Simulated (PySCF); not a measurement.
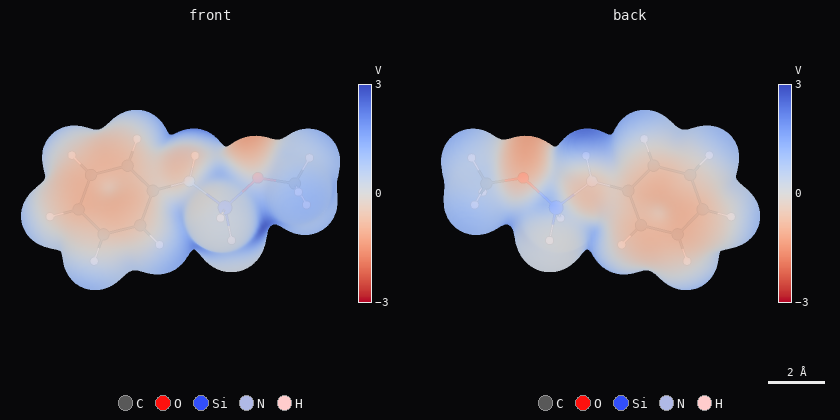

The picture shows: C7H11NOSi (SMILES CO[SiH2]Nc1ccccc1). The molecular electrostatic potential painted on the density surface at 0.004 e/bohr³, seen from the front and from behind; the colour scale runs from red (negative) to blue (positive).

Geometry: GFN2-xTB.

These are results of PBE0/pcSseg-1, SCF density, gas phase, non-relativistic in PySCF 2.14.0, not measurements.

```yaml
atoms:
  - { symbol: C, position_ang: [-4.3142, -0.2568, 0.0856] }
  - { symbol: O, position_ang: [-2.9595, -0.4738, 0.3109] }
  - { symbol: Si, position_ang: [-1.7386, 0.4203, -0.2751] }
  - { symbol: N, position_ang: [-0.4291, -0.4663, 0.3932] }
  - { symbol: C, position_ang: [0.9173, -0.2251, 0.2641] }
  - { symbol: C, position_ang: [1.8462, -1.0787, 0.8626] }
  - { symbol: C, position_ang: [3.2018, -0.8491, 0.7342] }
  - { symbol: C, position_ang: [3.6624, 0.2368, 0.0091] }
  - { symbol: C, position_ang: [2.7478, 1.0912, -0.5849] }
  - { symbol: C, position_ang: [1.3907, 0.8666, -0.4622] }
  - { symbol: H, position_ang: [-4.6079, 0.7494, 0.3937] }
  - { symbol: H, position_ang: [-4.5557, -0.3757, -0.9734] }
  - { symbol: H, position_ang: [-4.8781, -0.9881, 0.6659] }
  - { symbol: H, position_ang: [-1.7335, 0.4183, -1.7433] }
  - { symbol: H, position_ang: [-1.8059, 1.7986, 0.2269] }
  - { symbol: H, position_ang: [-0.6465, -1.2867, 0.9407] }
  - { symbol: H, position_ang: [1.4922, -1.9293, 1.4295] }
  - { symbol: H, position_ang: [3.9034, -1.5239, 1.2030] }
  - { symbol: H, position_ang: [4.7220, 0.4155, -0.0931] }
  - { symbol: H, position_ang: [3.0958, 1.9427, -1.1515] }
  - { symbol: H, position_ang: [0.6806, 1.5311, -0.9270] }
```

Q: Which sites attract a positive test charge, and which a negative one?

A: A positive charge is drawn to the negative regions and a negative charge to the positive ones. The most negative region (about −1.1 V) lies over O2, the most positive (about +2.3 V) over Si3 and H16. O2 is a likely acceptor of a hydrogen bond.

Time and hardware: the PBE0/pcSseg-1 NMR shielding run behind this (21 atoms in its input) needed 1.9 min of wall time on one thread of Arm Neoverse N1, with a peak memory of 1.1 GiB. The host was shared with other jobs, which can slow a run.
